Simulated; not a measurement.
Consider MnBr2 (1T sheet).

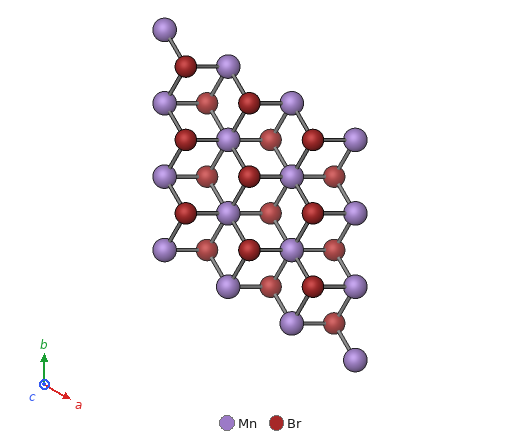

The structure (manganese light purple, bromine red). 3×3×1 cells are drawn. Some periodic images of atoms are drawn too.

The cell holds 3 atoms: 1 Mn and 2 Br. Its edges and angles: a = 3.477 Å, b = 3.477 Å, c = 30.018 Å, α = 90.0°, β = 90.0°, γ = 120.0°. Vacuum lies along c.

```
Mn Br
1.0
     2.45827    0.00000   -2.45827
    -2.45827    2.45827    0.00000
    17.33065   17.33065   17.33065
Mn Br
1 2
Direct
  0.00000 0.00000 0.31829
  0.33333 0.66667 0.36259
  0.66667 0.33333 0.27399
```

The structure was relaxed with LDA. The structure was generated from a model, not taken from a measurement. The runs that relaxed it are not among those shown. The program's search for lower electronic states was switched off, so nothing shows that the state found is the lowest. PAW set soft_2, made with PBE.

A constrained-RPA run (non-magnetic LDA; Mn d, bands v3 to c2, 6×6×1 mesh, medium accuracy) builds 5 functions on bands 2.6 eV wide, with 5.0 electrons in the window. The bare on-site interaction is 17.0 eV and the bare J 0.54 eV.

Question: Estimate U, U′ and J.

On the Mn d shell, U = 4.41 eV (26 % of the bare value), U′ = 3.54 eV, J = 0.43 eV.

The parent state is non-magnetic and the interaction static (zero frequency); U depends on the window and the orbitals, so it belongs to this model alone.

Measured cost: 1.9 min on 8 threads of Arm Neoverse V2, shared host (SCF and constrained RPA, LDA, MnBr2, 3 atoms, k-mesh 9×9×1, cutoff 420 eV, screening k-mesh 6×6×1).

[Paths, hosts, dates, memory and timing lines, banners, echoed tables and standing remarks are left out of the program output.]

[Logs are printed without paths, hosts, clocks, repeated set-up lines and the standing remarks that a program may print on its own settings, such as how far it seeks lower states.]

[Runs of the session that timed out or met a known fault of the program may be left out.]

[Hosts, paths, dates, database ids (printed as entryN), source tags and the programs' standing remarks are cut or masked in the printed files.]
